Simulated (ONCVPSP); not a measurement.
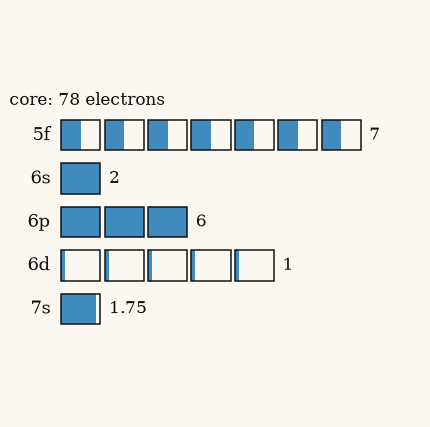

Fig. 1: The valence shells of the reference configuration: a box for each of the 2l + 1 orbitals, shaded by the share of the shell that is filled, with the electron count at the right. The shells are those of the unaltered input.

# Run report: Cm, pseudopotential generation

Curium (Cm, Z = 96), core [Xe] 4f14 5d10, reference valence 5f7 6s2 6p6 6d1 7s1.75 (an ion of charge +0.25), valence charge 18. (This line and the method describe the unaltered input from which the odd one was made.) Level asked for: ONCV potential, PBEsol, scalar-relativistic, made with ONCVPSP 4.0.1.

### The input
```
# ATOM AND REFERENCE CONFIGURATION
# atsym  z   nc   nv     iexc    psfile
  Cm 96.00   13    5  -116133      upf
#
#   n    l    f
    1    0    2.00
    2    0    2.00
    2    1    6.00
    3    0    2.00
    3    1    6.00
    3    2   10.00
    4    0    2.00
    4    1    6.00
    4    2   10.00
    4    3   14.00
    5    0    2.00
    5    1    6.00
    5    2   10.00
    5    3    7.00
    6    0    2.00
    6    1    6.00
    6    2    1.00
    7    0    1.75
#
# PSEUDOPOTENTIAL AND OPTIMIZATION
# lmax
    3
#
#   l,   rc,      ep,       ncon, nbas, qcut
    0    2.20    0.00    4    8    5.70
    1    2.80    0.00    4    5    4.20
    2    3.25    0.00    5   10    4.10
    3    1.00    0.00    4    7   10.80
#
# LOCAL POTENTIAL
# lloc, lpopt,  rc(5),   dvloc0
    4    3    0.95    2.00
#
# VANDERBILT-KLEINMAN-BYLANDER PROJECTORs
# l, nproj, debl
    0    2    2.40
    1    2    2.60
    2    1    1.80
    3    1    3.20
#
# MODEL CORE CHARGE
# icmod, fcfact, rcfact
    0    0.00    0.00
#
# LOG DERIVATIVE ANALYSIS
# epsh1, epsh2, depsh
   -4.00    5.00    0.02
#
# OUTPUT GRID
# rlmax, drl
    6.00    0.01
#
# TEST CONFIGURATIONS
# ncnf
    4
# nvcnf
#   n    l    f
    5
    5    3    7.00
    6    0    2.00
    6    1    6.00
    6    2    1.00
    7    0    2.00
#
    5
    5    3    7.00
    6    0    2.00
    6    1    6.00
    6    2    1.00
    7    0    1.00
#
    5
    5    3    7.00
    6    0    2.00
    6    1    6.00
    6    2    1.00
    7    0    0.00
#
    6
    5    3    7.00
    6    0    2.00
    6    1    6.00
    6    2    1.00
    7    0    0.00
    7    1    1.00
#
```

Hardware: 1 CPU thread, shared host.

Command:
```bash
oncvpsp.x < Cm.dat > Cm.out
```

### Output (extracts)
```
ONCVPSP  (Optimized Norm-Conservinng Vanderbilt PSeudopotential)
scalar-relativistic version 4.0.1

ONCVPSP  (Optimized Norm-Conservinng Vanderbilt PSeudopotential)
scalar-relativistic version 4.0.1 03/01/2019

While it is not required under the terms of the GNU GPL, it is
suggested that you cite D. R. Hamann, Phys. Rev. B 88, 085117 (2013)
in any publication utilizing these pseudopotentials.

test_data: must have ncon+3 <= nbas <= ncon+5, l=   1
 for nproj=2
ERROR: test_data found   1 ERROR; stopping
```

### Outcome

- outcome: refused by the program

### What went wrong

The input is odd on purpose: nbas of l = 1 set to 5. The generator stopped with the message “test_data: must have ncon+3 <= nbas <= ncon+5, l= 1”. In words: the input breaks a rule of the program on the basis size: nbas must lie between ncon + 3 and ncon + 5.

Timing: the ONCVPSP run behind this lasted 0.01 s of wall time on one thread (processor not recorded).
